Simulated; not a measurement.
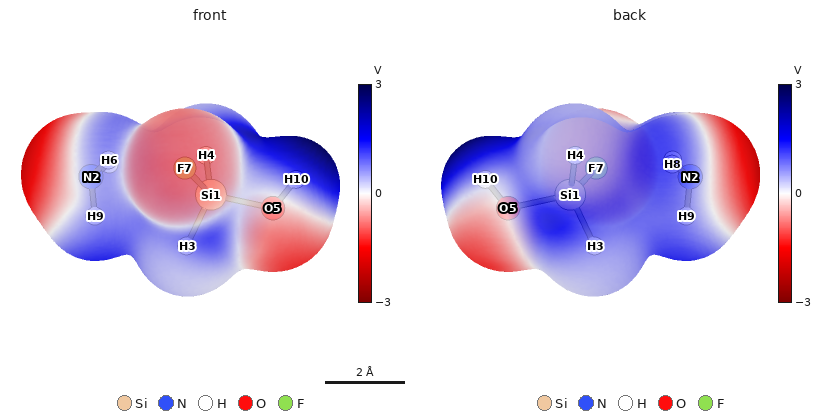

The picture shows: FH$_{3}$OSi···NH$_{3}$. The electrostatic potential painted on the density surface at 0.002 e/bohr³, seen from the front and from behind; the colour scale runs from red (negative) to blue (positive).

Not at a stationary point (largest force 0.7 eV/Å).

These are results of RKS B3LYP/def2-SVP, not measurements.

The calculation's input:

```
crystal:
  periodic: [false, false, false]
  atoms:
    - { symbol: Si, position_ang: [-0.5564, 0.5543, -0.3113] }
    - { symbol: "N", position_ang: [0.2689, -1.3754, -0.0031] }
    - { symbol: H, position_ang: [-0.9368, 0.2907, -1.7013] }
    - { symbol: H, position_ang: [-1.7451, 0.7137, 0.503] }
    - { symbol: O, position_ang: [0.4858, 1.7407, -0.6421] }
    - { symbol: H, position_ang: [0.5552, -0.7115, 1.1188] }
    - { symbol: F, position_ang: [0.3146, 0.411, 1.4887] }
    - { symbol: H, position_ang: [-0.3963, -2.1248, 0.0794] }
    - { symbol: H, position_ang: [1.0315, -1.6386, -0.6038] }
    - { symbol: H, position_ang: [0.9786, 2.1398, 0.0717] }
basis:
  gaussian: { orbitals: def2-SVP }
hamiltonian:
  xc: b3lyp
relax:
  f_tol: 0.15
  max_steps: 25
  restrain:
    - { distance: [0, 6], at: 1.68, k: 30.0 }
    - { distance: [5, 1], at: 1.02, k: 30.0 }
    - { distance: [0, 1], at: 3.12, k: 30.0 }
    - { distance: [5, 6], at: 2.18, k: 30.0 }
output:
  orbitals: {}
```

Command:

```sh
dft run input.yaml --threads 2 --pin off --max-ram 3072MiB --backend cpu --events-out ev --progress --plain --runs-dir out
```

The fields are those of the run's last geometry, not of the input's.

Which sites attract a positive test charge, and which a negative one?

Answer. A positive charge is drawn to the negative regions and a negative charge to the positive ones. The most negative region (about −2.0 V) lies over N2, the most positive (about +2.7 V) over H10. N2 is a likely acceptor of a hydrogen bond.

Cost: the B3LYP/def2-SVP relaxation behind this (10 atoms in its input) took 27 s (wall time) on 2 threads of Intel Xeon at 2.8 GHz (Skylake/Cascade Lake), with a peak memory of 0.19 GiB. The host was shared, and the program was a development build.
